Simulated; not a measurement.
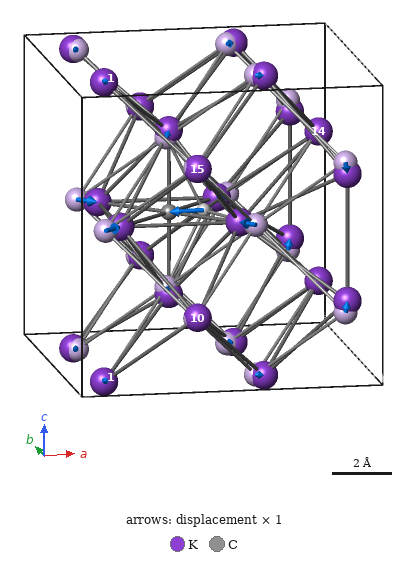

A relaxation of a defect cell of composition K16C. The starting structure is drawn faded, the final one solid; blue arrows show the displacements, at their true length.

A ball-and-stick model of the cell of the calculation (origin shifted), seen slightly off an axis.

It is an interstitial C in bcc K. The run was meant to prepare an end point of a later path (interstitial hop) calculation, from a guessed geometry; whether the relaxed structure still is that end point isn't judged here.

Level of theory: DFT PBE-D3(BJ), scalar-relativistic, plane waves, PAW.

Input
```yaml
crystal:
  lattice:
    - [10.46, 0.0, 0.0]
    - [0.0, 10.46, 0.0]
    - [0.0, 0.0, 10.46]
  atoms:
    - { symbol: K, position: [0.0, 0.0, 0.0] }
    - { symbol: K, position: [0.5, 0.0, 0.0] }
    - { symbol: K, position: [0.0, 0.5, 0.0] }
    - { symbol: K, position: [0.0, 0.0, 0.5] }
    - { symbol: K, position: [0.25, 0.25, 0.25] }
    - { symbol: K, position: [0.5, 0.5, 0.0] }
    - { symbol: K, position: [0.5, 0.0, 0.5] }
    - { symbol: K, position: [0.75, 0.25, 0.25] }
    - { symbol: K, position: [0.0, 0.5, 0.5] }
    - { symbol: K, position: [0.25, 0.75, 0.25] }
    - { symbol: K, position: [0.25, 0.25, 0.75] }
    - { symbol: K, position: [0.5, 0.5, 0.5] }
    - { symbol: K, position: [0.75, 0.75, 0.25] }
    - { symbol: K, position: [0.75, 0.25, 0.75] }
    - { symbol: K, position: [0.25, 0.75, 0.75] }
    - { symbol: K, position: [0.75, 0.75, 0.75] }
    - { symbol: C, position: [0.37271913, 0.24719149, 0.50296248] }
basis:
  ecutwfc: 420.0
kpoints:
  mp_grid: { grid: [2, 2, 2] }
hamiltonian:
  xc: pbe
  dispersion: d3bj
scf:
  occupations: { method: fermi_dirac, width: 0.1 }
  lower_state_search: "off"
relax:
  f_tol: 0.03
  max_steps: 60
  adjacent_minimum: "off"
output:
  write_density: true
  write_potential: true
  elf: true
  volumetric_format: npy
```

Launched with:
```bash
dft run input.yaml --threads 4 --pin off --max-ram 10240MiB --backend cpu --events-out ev --progress --plain --runs-dir out
```

> Which element moves most?

Carbon: up to 1.20 Å, against 0.82 Å for potassium.

> Describe the change and its energy.

The energy falls by 0.665 eV per cell of the calculation in 11 accepted moves (13 points after the start). Largest force component: 0.29 eV/Å at the start, 0.02 eV/Å at the end. 2 steps only repeated the SCF at the same geometry. The forces were under the threshold at step 9 (counted from 0), but the run went on from there. The atom that moves furthest is C17 (1.20 Å along −a). Largest moves by element: C 1.20 Å, K 0.82 Å. The lattice vectors keep their values. Near-neighbour distances that change, for instance: K9–C17 4.711 → 2.940 Å, K4–C17 4.678 → 2.940 Å, K4–K9 5.230 → 4.133 Å, K4–K7 5.230 → 4.150 Å. Bond angles that change, for instance: K5–C17–K11 127.7° → 179.7°, K7–C17–K12 126.0° → 90.7°, K8–K4–K15 180.0° → 160.7°.

Cost: the PBE-D3(BJ) relaxation behind this (17 atoms in its input) needed 2.6 min on 4 threads of Arm Neoverse V2, with a peak memory of 2.5 GiB. The host was shared, so the time is rough. The program was a development build.
